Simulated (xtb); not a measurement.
# Molecular dynamics, with input and output: CH$_{4}$FNSSi

- system: CH$_{4}$FNSSi
- method: GFN2-xTB (xtb 6.7.1)

The geometry was optimised with GFN2-xTB.

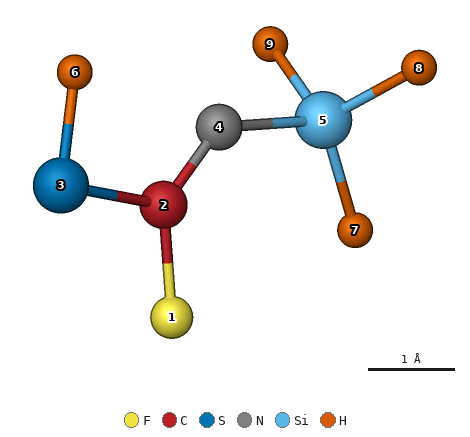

Figure 1. The structure as given in the input (ball-and-stick view, seen at a tilt; atoms are numbered from 1 in the order of the input). Bond lengths as drawn: C–F 1.35 Å, C–N 1.23 Å, C–S 1.75 Å, H–S 1.33 Å, H–Si 1.46 Å and N–Si 1.73 Å.

## Input file (coord)
```
$coord
      2.357546724038     -3.119333119397      0.237557471127  f
      2.103340765753     -0.668698486460     -0.444010050242  c
      4.964896344491      0.454800386414     -1.679040558991  s
      0.164935296157      0.596888893724     -0.235403183345  n
     -2.860875277332      0.026588446573      0.877513223231  si
      4.074570778134      2.764480347715     -2.117872759652  h
     -3.295720155870     -2.537032911355      1.810376524653  h
     -4.407767288428      0.583074995753     -1.337264692091  h
     -3.100946084205      1.899193652510      2.888162922572  h
$end
```

## File input.inp
```
$md
   temp=300
   time=0.2
   step=0.25
   dump=20
   hmass=1
   shake=0
   nvt=false
$end
```

Run on 1 thread of Intel Xeon @ 2.70GHz, 189 GiB of memory available, shared host.

Run as:
```bash
xtb coord --md --input input.inp --gfn 2 -P 1 > xtb.out 2> xtb.err
```

## What the program printed
```
* xtb version 6.7.1
   ID    Z sym.   atoms
    1    9 f      1
    2    6 c      2
    3   16 s      3
    4    7 n      4
    5   14 si     5
    6    1 h      6-9

           -------------------------------------------------
          |                Calculation Setup                |
           -------------------------------------------------

          program call               : xtb coord --md --input input.inp --gfn 2 -P 1
          coordinate file            : coord
          omp threads                :                     1

           -------------------------------------------------
          |                 G F N 2 - x T B                 |
           -------------------------------------------------

      * Hamiltonian:
        H0-scaling (s, p, d)           1.850000    2.230000    2.230000
        zeta-weighting                 0.500000
      * Dispersion:
        s8                             2.700000
        a1                             0.520000
        a2                             5.000000
        s9                             5.000000
      * Repulsion:
        kExp                           1.500000    1.000000
        rExp                           1.000000
      * Coulomb:
        alpha                          2.000000
        third order                    shell-resolved
        anisotropic                    true
        a3                             3.000000
        a5                             4.000000
        cn-shift                       1.200000
        cn-exp                         4.000000
        max-rad                        5.000000

          ...................................................
          :                      SETUP                      :
          :.................................................:
          :  # basis functions                  36          :
          :  # atomic orbitals                  34          :
          :  # shells                           16          :
          :  # electrons                        30          :
          :  max. iterations                   250          :
          :  Hamiltonian                  GFN2-xTB          :
          :  restarted?                      false          :
          :  GBSA solvation                  false          :
          :  PC potential                    false          :
          :  electronic temp.          300.0000000     K    :
          :  accuracy                    1.0000000          :
          :  -> integral cutoff          0.2500000E+02      :
          :  -> integral neglect         0.1000000E-07      :
          :  -> SCF convergence          0.1000000E-05 Eh   :
          :  -> wf. convergence          0.1000000E-03 e    :
          :  Broyden damping             0.4000000          :
          :  net charge                          0          :
          :  unpaired electrons                  0          :
          ...................................................

 iter      E             dE          RMSdq      gap      omega  full diag
   1    -16.8972406 -0.168972E+02  0.634E+00    4.44       0.0  T
   2    -16.9485182 -0.512776E-01  0.365E+00    3.74       1.0  T
   3    -16.9492847 -0.766465E-03  0.217E+00    4.00       1.0  T
   4    -16.9530363 -0.375163E-02  0.135E+00    3.73       1.0  T
   5    -16.9539570 -0.920633E-03  0.485E-01    3.86       1.0  T
   6    -16.9543868 -0.429835E-03  0.880E-02    3.81       1.0  T
   7    -16.9543860  0.813616E-06  0.496E-02    3.82       1.0  T
   8    -16.9543949 -0.891345E-05  0.246E-02    3.82       1.4  T
   9    -16.9543953 -0.380242E-06  0.765E-03    3.82       4.4  T
  10    -16.9543953 -0.138251E-07  0.262E-03    3.82      12.7  T
  11    -16.9543953 -0.649694E-08  0.787E-04    3.82      42.3  T
  12    -16.9543953 -0.848825E-09  0.226E-04    3.82     147.7  T

   *** convergence criteria satisfied after 12 iterations ***

         #    Occupation            Energy/Eh            Energy/eV
      -------------------------------------------------------------
         1        2.0000           -0.8436652             -22.9573
       ...           ...                  ...                  ...
         9        2.0000           -0.5090155             -13.8510
        10        2.0000           -0.4885223             -13.2934
        11        2.0000           -0.4753475             -12.9349
        12        2.0000           -0.4371241             -11.8948
        13        2.0000           -0.4352051             -11.8425
        14        2.0000           -0.4124159             -11.2224
        15        2.0000           -0.4109413             -11.1823 (HOMO)
        16                         -0.2705940              -7.3632 (LUMO)
        17                         -0.2318050              -6.3077
        18                         -0.1830536              -4.9811
        19                         -0.1721986              -4.6858
        20                         -0.1711898              -4.6583
       ...                                ...                  ...
        34                          0.7394726              20.1221
      -------------------------------------------------------------
                  HL-Gap            0.1403473 Eh            3.8190 eV
             Fermi-level           -0.3407676 Eh           -9.2728 eV

 SCC (total)                   0 d,  0 h,  0 min,  0.007 sec
 SCC setup                      ...        0 min,  0.000 sec (  1.183%)
 Dispersion                     ...        0 min,  0.000 sec (  0.510%)
 classical contributions        ...        0 min,  0.000 sec (  0.195%)
 integral evaluation            ...        0 min,  0.001 sec ( 16.246%)
 iterations                     ...        0 min,  0.004 sec ( 51.203%)
 molecular gradient             ...        0 min,  0.002 sec ( 29.154%)
 printout                       ...        0 min,  0.000 sec (  1.407%)

         :::::::::::::::::::::::::::::::::::::::::::::::::::::
         ::                     SUMMARY                     ::
         :::::::::::::::::::::::::::::::::::::::::::::::::::::
         :: total energy             -16.824340022904 Eh    ::
         :: gradient norm              0.000139424936 Eh/a0 ::
         :: HOMO-LUMO gap              3.819045627525 eV    ::
         ::.................................................::
         :: SCC energy               -16.954391673616 Eh    ::
         :: -> isotropic ES            0.038492558162 Eh    ::
         :: -> anisotropic ES          0.002508159769 Eh    ::
         :: -> anisotropic XC          0.002992708446 Eh    ::
         :: -> dispersion             -0.005929392391 Eh    ::
         :: repulsion energy           0.130051650711 Eh    ::
         :: add. restraining           0.000000000000 Eh    ::
         :: total charge               0.000000000000 e     ::
         :::::::::::::::::::::::::::::::::::::::::::::::::::::

           -------------------------------------------------
          |                Property Printout                |
           -------------------------------------------------

    * Orbital Energies and Occupations

         #    Occupation            Energy/Eh            Energy/eV
      -------------------------------------------------------------
         1        2.0000           -0.8436652             -22.9573
       ...           ...                  ...                  ...
         3        2.0000           -0.7345363             -19.9877
         4        2.0000           -0.6721321             -18.2896
         5        2.0000           -0.6005012             -16.3405
         6        2.0000           -0.5657952             -15.3961
         7        2.0000           -0.5635764             -15.3357
         8        2.0000           -0.5174059             -14.0793
         9        2.0000           -0.5090155             -13.8510
        10        2.0000           -0.4885223             -13.2934
        11        2.0000           -0.4753475             -12.9349
        12        2.0000           -0.4371241             -11.8948
        13        2.0000           -0.4352051             -11.8425
        14        2.0000           -0.4124159             -11.2224
        15        2.0000           -0.4109413             -11.1823 (HOMO)
        16                         -0.2705940              -7.3632 (LUMO)
        17                         -0.2318050              -6.3077
        18                         -0.1830536              -4.9811
        19                         -0.1721986              -4.6858
        20                         -0.1711898              -4.6583
        21                         -0.1360255              -3.7014
        22                         -0.0634481              -1.7265
        23                         -0.0401666              -1.0930
        24                         -0.0353626              -0.9623
        25                         -0.0291875              -0.7942
        26                          0.0166503               0.4531
       ...                                ...                  ...
        34                          0.7394726              20.1221
      -------------------------------------------------------------
                  HL-Gap            0.1403473 Eh            3.8190 eV
             Fermi-level           -0.3407676 Eh           -9.2728 eV

     #   Z          covCN         q      C6AA      α(0)
     1   9 f        0.827    -0.213    11.362     3.982
     2   6 c        2.718     0.298    21.935     7.667
     3  16 s        1.988    -0.151   147.400    20.434
     4   7 n        1.782    -0.357    30.116     8.128
     5  14 si       3.627     0.485    98.114    19.004
     6   1 h        0.923     0.191     1.148     1.676
     7   1 h        0.919    -0.085     5.078     3.524
     8   1 h        0.919    -0.084     5.038     3.510
     9   1 h        0.919    -0.084     5.037     3.510

 Mol. C6AA /au·bohr⁶  :       1852.322683
 Mol. C8AA /au·bohr⁸  :      66962.835952
 Mol. α(0) /au        :         71.434947

Wiberg/Mayer (AO) data.
largest (>0.10) Wiberg bond orders for each atom

 ---------------------------------------------------------------------------
     #   Z sym  total        # sym  WBO       # sym  WBO       # sym  WBO
 ---------------------------------------------------------------------------
     1   9 f    1.138 --     2 c    0.950     4 n    0.113
     2   6 c    3.909 --     4 n    1.870     3 s    1.066     1 f    0.950
     3  16 s    2.281 --     2 c    1.066     6 h    0.952     4 n    0.145
     4   7 n    3.201 --     2 c    1.870     5 si   0.990     3 s    0.145
                             1 f    0.113
     5  14 si   3.742 --     4 n    0.990     7 h    0.896     9 h    0.891
                             8 h    0.891
     6   1 h    0.964 --     3 s    0.952
     7   1 h    0.993 --     5 si   0.896
     8   1 h    0.993 --     5 si   0.891
     9   1 h    0.993 --     5 si   0.891
 ---------------------------------------------------------------------------

Topologies differ in total number of bonds
Writing topology from bond orders to xtbtopo.mol

molecular dipole:
                 x           y           z       tot (Debye)
 q only:       -0.378       0.729      -0.109
   full:       -0.450       0.551      -0.032       1.810
molecular quadrupole (traceless):
                xx          xy          yy          xz          yz          zz
 q only:        1.089       4.312      -1.457      -1.835      -1.045       0.368
  q+dip:       -2.082       4.496      -0.147      -0.141      -0.738       2.228
   full:       -1.338       4.331      -0.496      -0.473      -0.733       1.834

           -------------------------------------------------
          | TOTAL ENERGY              -16.824340022904 Eh   |
          | GRADIENT NORM               0.000139424936 Eh/α |
          | HOMO-LUMO GAP               3.819045627525 eV   |
           -------------------------------------------------
           -------------------------------------------------
          |               Molecular Dynamics                |
           -------------------------------------------------
 trajectories on xtb.trj or xtb.trj.<n>

 MD time /ps        :    0.20
 dt /fs             :    0.25
 SCC accuracy       :    2.00
 temperature /K     :  300.00
 max steps          :   800
 block length (av.) :  5000
 dumpstep(trj) /fs  :   20.00    80
 dumpstep(coords)/fs: 1000.00  4000
 H atoms mass (amu) :     1
 # deg. of freedom  :    27
 SHAKE off
         time (ps)    <Epot>      Ekin   <T>   T     Etot       error
      0    0.00      0.00000   0.0599    0.    0.   -16.76449    0.0000
    200    0.05    -16.71331   0.0167  614.  390.   -16.76925   -0.0012
    400    0.10    -16.75431   0.0181  599.  423.   -16.77168    0.0012
    600    0.15    -16.76900   0.0364  617.  851.   -16.76946   -0.0010
 average properties
 Epot               :  -16.775730895496757
 Epot (accurate SCC):  -16.796540690928207
 Ekin               :   2.6146406551921592E-002
 Etot               :  -16.749584488944837
 T                  :   611.58444145294015
 normal exit of md()

------------------------------------------------------------------------
------------------------------------------------------------------------
 total:
 *  cpu-time:     0 d,  0 h,  0 min,  4.545 sec
 * ratio c/w:     1.000 speedup
 SCF:
 *  cpu-time:     0 d,  0 h,  0 min,  0.007 sec
 * ratio c/w:     1.000 speedup
 MD:
 *  cpu-time:     0 d,  0 h,  0 min,  4.528 sec
 * ratio c/w:     1.000 speedup
```

## Standard error
```
normal termination of xtb
```

## Trajectory as extended XYZ (Å, eV, eV/Å), 10 frames, from step=0 to step=9
```
9
Properties=species:S:1:pos:R:3 step=0 time_fs=0.0 energy=-457.81362
F     1.2476   -1.6507    0.1257
C     1.1130   -0.3539   -0.2350
S     2.6273    0.2407   -0.8885
N     0.0873    0.3159   -0.1246
Si   -1.5139    0.0141    0.4644
H     2.1562    1.4629   -1.1207
H    -1.7440   -1.3425    0.9580
H    -2.3325    0.3085   -0.7077
H    -1.6409    1.0050    1.5284
9
Properties=species:S:1:pos:R:3 step=1 time_fs=20.0 energy=-457.03992
F     1.2207   -1.6841    0.1760
C     1.1207   -0.3825   -0.2914
S     2.6798    0.2923   -0.9262
N     0.0410    0.2040   -0.1701
Si   -1.5567    0.0333    0.4850
H     2.5539    1.5104   -0.3054
H    -1.7145   -1.3854    1.2655
H    -2.3304    0.4824   -0.7733
H    -1.4664    1.2353    1.5682
9
Properties=species:S:1:pos:R:3 step=2 time_fs=40.0 energy=-457.37200
F     1.3016   -1.7008    0.1488
C     1.1013   -0.4266   -0.2526
S     2.6522    0.2892   -0.9074
N     0.0325    0.2252   -0.2514
Si   -1.5431    0.0712    0.4973
H     2.5250    1.3183   -0.1178
H    -1.9534   -1.2531    1.1845
H    -2.5913    0.1905   -0.5061
H    -1.6180    1.1712    1.4387
9
Properties=species:S:1:pos:R:3 step=3 time_fs=60.0 energy=-457.24318
F     1.3535   -1.6846    0.0945
C     1.1141   -0.3760   -0.2936
S     2.5825    0.2453   -0.8401
N     0.0067    0.1926   -0.2195
Si   -1.5214    0.0788    0.4886
H     2.3255    1.6019   -0.6954
H    -1.4302   -1.0399    1.2805
H    -2.2195    0.3834   -0.7444
H    -1.4645    1.2159    1.3225
9
Properties=species:S:1:pos:R:3 step=4 time_fs=80.0 energy=-457.11674
F     1.3292   -1.7156    0.0546
C     1.1282   -0.4292   -0.2504
S     2.6116    0.2784   -0.8205
N     0.0558    0.2481   -0.2171
Si   -1.5100    0.0851    0.4995
H     1.9626    1.0933   -1.6120
H    -2.0617   -1.1163    1.2757
H    -2.6340   -0.0157   -0.6132
H    -1.7026    1.4144    1.3826
9
Properties=species:S:1:pos:R:3 step=5 time_fs=100.0 energy=-456.87237
F     1.2423   -1.7775    0.0863
C     1.1192   -0.4067   -0.2925
S     2.6681    0.3366   -0.8455
N     0.0459    0.2013   -0.1125
Si   -1.5697    0.0718    0.4901
H     2.2137    0.9053   -2.0007
H    -1.3199   -1.1125    1.5008
H    -2.1092    0.2578   -0.8356
H    -1.4596    1.3913    1.2685
9
Properties=species:S:1:pos:R:3 step=6 time_fs=120.0 energy=-457.01789
F     1.2221   -1.7114    0.0742
C     1.1396   -0.4357   -0.2506
S     2.6734    0.3119   -0.8617
N     0.0868    0.2278   -0.1020
Si   -1.5246    0.0724    0.4860
H     1.9483    1.0311   -1.6895
H    -2.0674   -1.0898    1.1539
H    -2.5174   -0.1526   -0.5201
H    -1.9114    1.1488    1.2056
9
Properties=species:S:1:pos:R:3 step=7 time_fs=140.0 energy=-456.99448
F     1.3016   -1.7151    0.0802
C     1.1163   -0.3092   -0.1901
S     2.5962    0.2283   -0.8831
N     0.0819    0.3438   -0.1099
Si   -1.5508    0.0170    0.4635
H     2.3274    1.5571   -0.8783
H    -1.4008   -1.0572    1.3887
H    -1.9694    0.2137   -1.0215
H    -1.4547    1.3887    1.2475
9
Properties=species:S:1:pos:R:3 step=8 time_fs=160.0 energy=-456.75237
F     1.2930   -1.6030    0.1110
C     1.0981   -0.3411   -0.2357
S     2.5882    0.1954   -0.9145
N     0.1140    0.3452   -0.0394
Si   -1.4875    0.0374    0.4296
H     2.5944    1.3178   -0.1804
H    -1.8336   -1.3769    1.0196
H    -2.6473   -0.2071   -0.5230
H    -2.2017    1.0824    1.3552
9
Properties=species:S:1:pos:R:3 step=9 time_fs=180.0 energy=-456.78028
F     1.1807   -1.6708    0.1620
C     1.0879   -0.3055   -0.2008
S     2.6870    0.2331   -0.9648
N     0.1139    0.3956   -0.0259
Si   -1.5884   -0.0241    0.4510
H     2.6343    1.4843   -0.5413
H    -1.3557   -1.2461    1.1814
H    -1.8519    0.2449   -0.8593
H    -1.5869    1.0069    1.3291
```

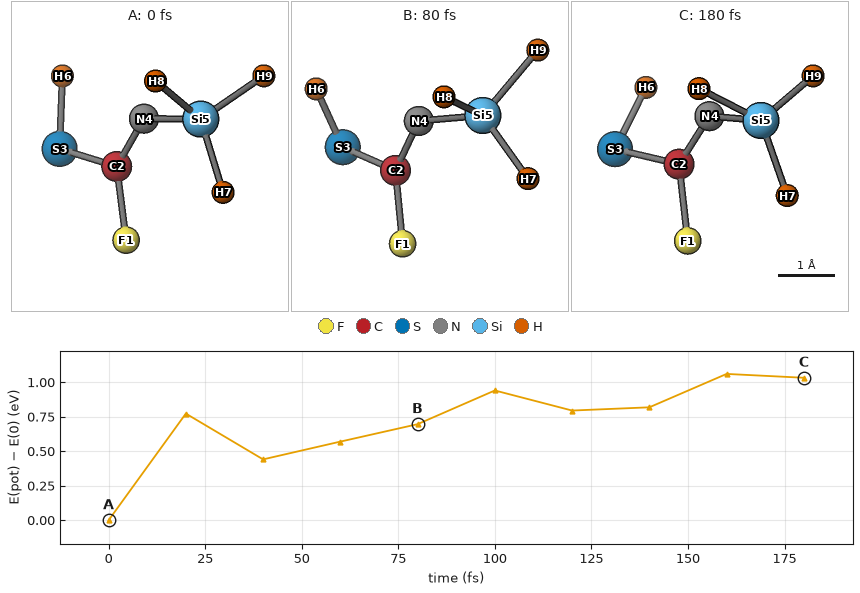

Figure 2. Frames of the molecular dynamics (ball-and-stick, seen at a tilt) above the curves, on which the letters mark them. The trajectory kept here has 10 frames over 180 fs. The potential energy ends 1.033 eV above its first value. After an unweighted best fit of the last frame on the first, the root-mean-square displacement is 0.29 Å.

## Key numbers

```tsv
quantity	value
outcome	finished
trajectory	10 frames kept, 180 fs
electrons treated	30
potential energy (first step)	−16.824340 hartree
dispersion energy (first step)	−0.005929 hartree
basis functions (first step)	36
wall time	4.6 s
peak memory	0.07 GiB
```

Settings chosen away from the usual ones: method = gfn2-xtb; task = md; geo = {"prev": "A"}; x = {"md_temperature": 300, "md_time": 0.2, "time_step": 0.25, "md_dump": 20, "hydrogen_mass": 1, "shake": 0, "nvt": "false"}. So short a trajectory is not equilibrated.
